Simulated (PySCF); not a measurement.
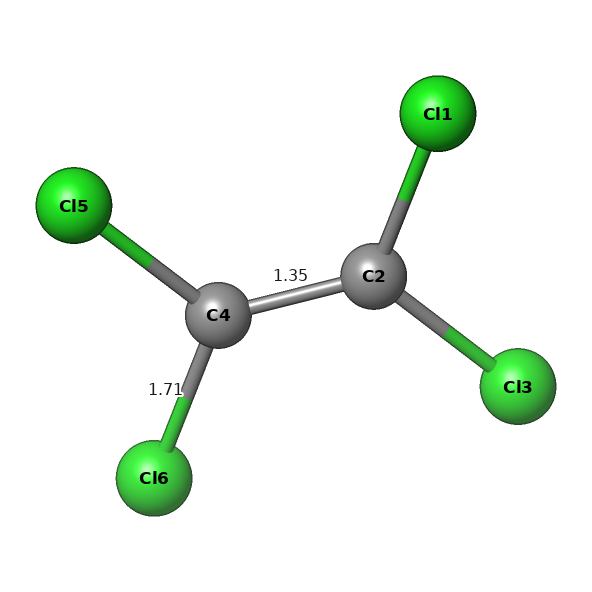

The numbers beside the sticks are distances in Å. Sticks don't show bond order. Computed geometry: PBE0-D3(BJ)/def2-SVP optimisation. No frequency run is at hand to confirm it as a minimum.

Assign a bond order to each marked bond.

Answer. C2–C4 double; C4–Cl6 single.

Give the structure as SMILES.

Answer. ClC(Cl)=C(Cl)Cl

Run time: the PBE0-D3(BJ)/def2-SVP geometry optimisation behind this (6 atoms in its input) took 28 s (wall time) on one thread of Arm Neoverse V1, with a peak memory of 0.43 GiB. The host was shared, so the time is rough.
